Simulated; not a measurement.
**Geometry relaxation of CH₆FGeNSi (part 2 of 2)**

Continued. System: CH₆FGeNSi, SMILES N[Si]1(F)[CH2][GeH2]1. Method: RKS PBE-D4/def2-SVP. The geometry: force-field start.

Geometry of the input (Å):
```
N  0.7274  1.7632  0.8479
Si 0.7237  0.0222  0.6956
F  2.1650  -0.7620  0.9248
C  -0.7707  -0.8708  0.4953
Ge -0.2701  -0.6778  -1.3530
H  -0.3092  2.1159  0.6629
H  1.2724  2.1880  0.0483
H  -0.7667  -1.9140  0.8489
H  -1.7401  -0.2662  0.7940
H  -1.1539  0.3713  -2.0451
H  0.1875  -2.0268  -1.8988
```

## Trajectory as extended XYZ, continued
```
11
Properties=species:S:1:pos:R:3:forces:R:3 step=8 energy=-69706.82685
N     0.7418    1.7764    0.8306   -0.0178  -0.1541   0.0213
Si    0.7715    0.1109    0.4023   -0.0598   0.0341   0.0002
F     2.1292   -0.6000    0.9877   -0.0139  -0.0023  -0.0133
C    -0.8226   -0.8261    0.5104    0.0654   0.0033   0.0010
Ge   -0.2144   -0.7969   -1.4914   -0.0007  -0.0414   0.0271
H    -0.1555    2.2138    1.0436   -0.0468   0.0297   0.0221
H     1.4002    2.4371    0.4211    0.0965   0.1233  -0.0525
H    -0.7481   -1.8418    0.9436   -0.0300  -0.0206  -0.0271
H    -1.7784   -0.3392    0.7769   -0.0142   0.0131   0.0168
H    -1.1923    0.0428   -2.3531    0.0006   0.0095   0.0035
H    -0.0660   -2.2341   -2.0508    0.0208   0.0055   0.0008
11
Properties=species:S:1:pos:R:3:forces:R:3 step=9 energy=-69706.82863
N     0.7442    1.7797    0.8178   -0.0240  -0.0017   0.0138
Si    0.7670    0.1142    0.3999    0.0339  -0.0209  -0.0342
F     2.1219   -0.6064    0.9837   -0.0270   0.0120  -0.0154
C    -0.8242   -0.8236    0.5106   -0.0293  -0.0064  -0.0022
Ge   -0.2160   -0.8021   -1.4913    0.0096   0.0121   0.0209
H    -0.1392    2.2166    1.0877    0.0046  -0.0013   0.0088
H     1.3949    2.4514    0.4074    0.0174   0.0109  -0.0110
H    -0.7591   -1.8440    0.9332   -0.0006  -0.0134   0.0113
H    -1.7805   -0.3360    0.7778    0.0056   0.0022  -0.0070
H    -1.1934    0.0324   -2.3592    0.0045  -0.0019   0.0023
H    -0.0502   -2.2392   -2.0468    0.0053   0.0083   0.0127
11
Properties=species:S:1:pos:R:3:forces:R:3 step=11 energy=-69706.82933
N     0.7463    1.7809    0.8129   -0.0735   0.0525   0.0197
Si    0.7643    0.1166    0.3928    0.0431  -0.0012  -0.0039
F     2.1168   -0.6137    0.9704   -0.0155   0.0051  -0.0049
C    -0.8275   -0.8212    0.5086   -0.0235  -0.0129   0.0019
Ge   -0.2160   -0.8041   -1.4919   -0.0063   0.0097   0.0004
H    -0.1252    2.2129    1.1319    0.0770  -0.0329  -0.0211
H     1.3851    2.4601    0.3943   -0.0116  -0.0175   0.0067
H    -0.7671   -1.8395    0.9373   -0.0006  -0.0028   0.0058
H    -1.7837   -0.3289    0.7673    0.0072   0.0029  -0.0057
H    -1.1939    0.0224   -2.3660    0.0014  -0.0079  -0.0017
H    -0.0338   -2.2425   -2.0368    0.0022   0.0049   0.0029
11
Properties=species:S:1:pos:R:3:forces:R:3 step=13 energy=-69706.82988
N     0.7482    1.7827    0.8123   -0.0304   0.0028  -0.0070
Si    0.7628    0.1204    0.3838    0.0069   0.0228   0.0068
F     2.1130   -0.6223    0.9493    0.0092  -0.0088   0.0103
C    -0.8305   -0.8190    0.5061   -0.0096  -0.0032   0.0023
Ge   -0.2210   -0.8042   -1.4936    0.0084  -0.0066  -0.0080
H    -0.1013    2.2048    1.1933    0.0348  -0.0078  -0.0101
H     1.3680    2.4695    0.3787   -0.0129  -0.0095   0.0114
H    -0.7855   -1.8338    0.9457    0.0006   0.0142  -0.0083
H    -1.7822   -0.3112    0.7507    0.0025  -0.0002   0.0053
H    -1.2015   -0.0004   -2.3843   -0.0071  -0.0071   0.0043
H    -0.0045   -2.2436   -2.0213   -0.0024   0.0034  -0.0069
11
Properties=species:S:1:pos:R:3:forces:R:3 step=14 energy=-69706.83001
N     0.7478    1.7833    0.8101   -0.0332   0.0133  -0.0066
Si    0.7640    0.1214    0.3824   -0.0105   0.0119   0.0173
F     2.1118   -0.6232    0.9519    0.0088  -0.0069  -0.0012
C    -0.8297   -0.8180    0.5038   -0.0051   0.0029   0.0024
Ge   -0.2197   -0.8042   -1.4956   -0.0009  -0.0120  -0.0026
H    -0.0961    2.2040    1.2051    0.0413  -0.0146  -0.0151
H     1.3664    2.4723    0.3784   -0.0128  -0.0098   0.0114
H    -0.7882   -1.8322    0.9447    0.0040   0.0107  -0.0048
H    -1.7806   -0.3074    0.7461    0.0044  -0.0013   0.0024
H    -1.2084   -0.0088   -2.3848    0.0016   0.0020   0.0011
H    -0.0021   -2.2443   -2.0214    0.0024   0.0036  -0.0042
11
Properties=species:S:1:pos:R:3:forces:R:3 step=16 energy=-69706.83029
N     0.7429    1.7843    0.7991   -0.0218   0.0011  -0.0011
Si    0.7626    0.1212    0.3822   -0.0008  -0.0029  -0.0119
F     2.1095   -0.6248    0.9538   -0.0013  -0.0024  -0.0004
C    -0.8313   -0.8178    0.5025   -0.0042   0.0111   0.0046
Ge   -0.2192   -0.8073   -1.4965    0.0048   0.0045   0.0104
H    -0.0840    2.2036    1.2275    0.0099  -0.0061   0.0005
H     1.3613    2.4753    0.3725    0.0079   0.0044  -0.0029
H    -0.7910   -1.8295    0.9478    0.0024  -0.0087   0.0002
H    -1.7808   -0.3039    0.7436    0.0019  -0.0054  -0.0041
H    -1.2089   -0.0130   -2.3855    0.0037   0.0024  -0.0003
H     0.0043   -2.2452   -2.0262   -0.0025   0.0021   0.0051
11
Properties=species:S:1:pos:R:3:forces:R:3 step=18 energy=-69706.83064
N     0.7359    1.7863    0.7838    0.0185  -0.0139  -0.0219
Si    0.7616    0.1212    0.3814    0.0124  -0.0137  -0.0115
F     2.1066   -0.6251    0.9588   -0.0073   0.0026  -0.0009
C    -0.8319   -0.8184    0.5027   -0.0091   0.0188  -0.0081
Ge   -0.2184   -0.8087   -1.4960    0.0057   0.0067   0.0105
H    -0.0706    2.2025    1.2491   -0.0367   0.0152   0.0305
H     1.3563    2.4796    0.3649    0.0118   0.0016  -0.0078
H    -0.7905   -1.8308    0.9455    0.0022  -0.0130   0.0063
H    -1.7829   -0.3063    0.7410    0.0013  -0.0042   0.0022
H    -1.2034   -0.0102   -2.3863    0.0021  -0.0008  -0.0009
H     0.0027   -2.2472   -2.0242   -0.0008   0.0008   0.0016
11
Properties=species:S:1:pos:R:3:forces:R:3 step=19 energy=-69706.83133
N     0.7236    1.7892    0.7584   -0.1545   0.0745   0.0859
Si    0.7598    0.1215    0.3771    0.0269  -0.0354  -0.0158
F     2.1003   -0.6271    0.9650   -0.0131   0.0055  -0.0041
C    -0.8339   -0.8182    0.4997   -0.0077   0.0370  -0.0104
Ge   -0.2177   -0.8128   -1.4984    0.0030   0.0139   0.0280
H    -0.0428    2.1981    1.3008    0.1108  -0.0671  -0.0627
H     1.3435    2.4881    0.3506    0.0333   0.0111  -0.0222
H    -0.7939   -1.8280    0.9474    0.0014  -0.0313   0.0064
H    -1.7831   -0.3021    0.7359   -0.0024  -0.0067  -0.0038
H    -1.1987   -0.0141   -2.3924    0.0023  -0.0035  -0.0030
H     0.0082   -2.2516   -2.0232   -0.0001   0.0019   0.0016
11
Properties=species:S:1:pos:R:3:forces:R:3 step=21 energy=-69706.83223
N     0.7136    1.7912    0.7403   -0.1531   0.0752   0.0894
Si    0.7593    0.1201    0.3771    0.0207  -0.0122  -0.0152
F     2.0980   -0.6249    0.9745   -0.0127   0.0017  -0.0060
C    -0.8351   -0.8184    0.4992   -0.0050   0.0224  -0.0063
Ge   -0.2178   -0.8117   -1.4982    0.0021   0.0014   0.0226
H    -0.0288    2.1960    1.3181    0.1170  -0.0641  -0.0660
H     1.3434    2.4889    0.3454    0.0244   0.0036  -0.0177
H    -0.7936   -1.8295    0.9444    0.0003  -0.0263   0.0036
H    -1.7852   -0.3046    0.7365    0.0005  -0.0024  -0.0036
H    -1.1982   -0.0139   -2.3934    0.0078   0.0008  -0.0028
H     0.0098   -2.2502   -2.0232   -0.0019  -0.0001   0.0020
11
Properties=species:S:1:pos:R:3:forces:R:3 step=23 energy=-69706.83708
N     0.6615    1.8065    0.6690   -0.3777   0.2678   0.3690
Si    0.7481    0.1232    0.3699    0.0516   0.0371   0.0094
F     2.0803   -0.5995    1.0107    0.0011  -0.0405   0.0002
C    -0.8430   -0.8213    0.4937   -0.0116  -0.0276  -0.0082
Ge   -0.2176   -0.8178   -1.5005   -0.0260  -0.0022   0.0194
H     0.0764    2.1802    1.4365    0.3265  -0.1968  -0.3791
H     1.3221    2.4957    0.3070    0.0060  -0.0522  -0.0030
H    -0.7936   -1.8350    0.9343   -0.0043  -0.0009  -0.0082
H    -1.7987   -0.3168    0.7267    0.0111   0.0094   0.0028
H    -1.1796   -0.0135   -2.4086    0.0073  -0.0041  -0.0025
H     0.0094   -2.2587   -2.0179    0.0160   0.0100   0.0001
11
Properties=species:S:1:pos:R:3:forces:R:3 step=24 energy=-69706.83879
N     0.5929    1.8335    0.6284   -0.0973   0.1805   0.2473
Si    0.7092    0.1401    0.3657    0.0477  -0.0974  -0.2069
F     2.0506   -0.5644    1.0198   -0.0741  -0.0187   0.0209
C    -0.8765   -0.8308    0.4686    0.0749   0.1060   0.2004
Ge   -0.2589   -0.8139   -1.5054    0.2027   0.0402   0.0953
H     0.2190    2.1736    1.5265    0.1129  -0.0689  -0.2172
H     1.3335    2.4495    0.2815   -0.0508  -0.0027   0.0080
H    -0.7920   -1.8373    0.9115   -0.0438  -0.1376   0.0218
H    -1.8190   -0.3322    0.7598   -0.0392  -0.0123  -0.0801
H    -1.1887   -0.0305   -2.4549   -0.0513  -0.0250  -0.0476
H     0.0953   -2.2448   -1.9806   -0.0816   0.0358  -0.0419
11
Properties=species:S:1:pos:R:3:forces:R:3 step=26 energy=-69706.83374 accepted=F
N     0.5785    1.8404    0.6234   -0.0162  -0.0193  -0.0171
Si    0.7072    0.1484    0.3373   -0.0121   0.1562   0.5867
F     2.0257   -0.5637    1.0131    0.1479  -0.0763   0.0289
C    -0.8690   -0.8318    0.4937    0.0410   0.0282  -0.0583
Ge   -0.2229   -0.7999   -1.4883   -0.3301  -0.2480  -0.4238
H     0.2766    2.1501    1.5525   -0.0002   0.0096  -0.0009
H     1.3064    2.4556    0.2558    0.0290   0.0938  -0.0384
H    -0.8143   -1.8505    0.9251    0.0126   0.0630  -0.0144
H    -1.8349   -0.3361    0.7110    0.0787  -0.0094  -0.0182
H    -1.1907   -0.0383   -2.4266    0.0380  -0.0331  -0.0069
H     0.1028   -2.2312   -1.9763    0.0112   0.0353  -0.0376
11
Properties=species:S:1:pos:R:3:forces:R:3 step=28 energy=-69706.84800 accepted=F
N     0.5914    1.8278    0.6501   -0.0117  -0.0104  -0.0608
Si    0.7227    0.1358    0.3765   -0.0816   0.0396   0.0873
F     2.0338   -0.5839    1.0699   -0.0218  -0.0124  -0.0359
C    -0.8594   -0.8356    0.4761    0.0666  -0.0487   0.0477
Ge   -0.2191   -0.7982   -1.5052   -0.0405  -0.0788   0.0512
H     0.3077    2.1710    1.5723    0.0037   0.0040  -0.0003
H     1.2398    2.4714    0.1939    0.0465   0.0532   0.0027
H    -0.8072   -1.8417    0.9336   -0.0241  -0.0300  -0.0695
H    -1.8221   -0.3370    0.6872    0.0122   0.0517   0.0300
H    -1.1963   -0.0350   -2.4283    0.0109   0.0195  -0.0180
H     0.0740   -2.2316   -2.0052    0.0397   0.0123  -0.0345
11
Properties=species:S:1:pos:R:3:forces:R:3 step=29 energy=-69706.85168
N     0.5871    1.8358    0.6338   -0.0467   0.0441   0.1355
Si    0.7169    0.1395    0.3732   -0.0237   0.0035   0.0216
F     2.0357   -0.5756    1.0542    0.0144  -0.0110   0.0029
C    -0.8621   -0.8365    0.4878    0.0107  -0.0135  -0.0072
Ge   -0.2304   -0.8068   -1.4977   -0.0241   0.0037  -0.0101
H     0.2789    2.1737    1.5551    0.0572  -0.0440  -0.1476
H     1.2802    2.4672    0.2243   -0.0110   0.0009   0.0035
H    -0.8151   -1.8536    0.9206    0.0017   0.0122   0.0027
H    -1.8184   -0.3311    0.7164    0.0082   0.0007  -0.0078
H    -1.1931   -0.0391   -2.4343    0.0072   0.0031   0.0023
H     0.0856   -2.2304   -2.0126    0.0060   0.0004   0.0041
11
Properties=species:S:1:pos:R:3:forces:R:3 step=31 energy=-69706.85236
N     0.5840    1.8329    0.6349   -0.0007  -0.0026   0.0015
Si    0.7143    0.1358    0.3818   -0.0019   0.0030  -0.0105
F     2.0313   -0.5794    1.0673    0.0011  -0.0039   0.0027
C    -0.8636   -0.8421    0.4878    0.0086  -0.0058   0.0024
Ge   -0.2280   -0.8022   -1.4961   -0.0102   0.0026   0.0042
H     0.3048    2.1773    1.5585   -0.0007   0.0123   0.0038
H     1.2577    2.4654    0.1962   -0.0006  -0.0057   0.0015
H    -0.8196   -1.8588    0.9208    0.0005  -0.0027  -0.0012
H    -1.8188   -0.3345    0.7142   -0.0007   0.0034  -0.0029
H    -1.1893   -0.0288   -2.4289    0.0029  -0.0012  -0.0023
H     0.0925   -2.2228   -2.0159    0.0017   0.0006   0.0006
```

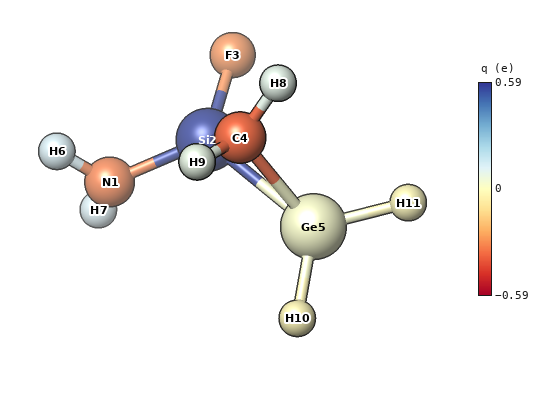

Figure 1. Mulliken charges, as the colour of each atom (ball-and-stick view, seen at a tilt; atoms are numbered from 1 in the order of the input; Mulliken charges depend strongly on the basis). By element: N −0.32, Si +0.56, F −0.29, C −0.36, Ge +0.02 and H −0.03 to +0.14 e.

## Results in brief

| quantity | value |
| --- | --- |
| outcome | converged |
| total energy | −69706.8524 eV |
| mean-field energy | −69706.5953 eV |
| dispersion energy | −0.2571 eV |
| SCF solution under orbital rotations | stable |
| largest force (length of the vector) at the end | 0.013 eV/Å |
| dipole moment | 2.03 D |
| wall time | 54 s (CPU time 3.3 min) |
| peak memory | 0.19 GiB |

Hardware used: 4 threads of Arm Neoverse V1. The host was shared, and the program was a development build.
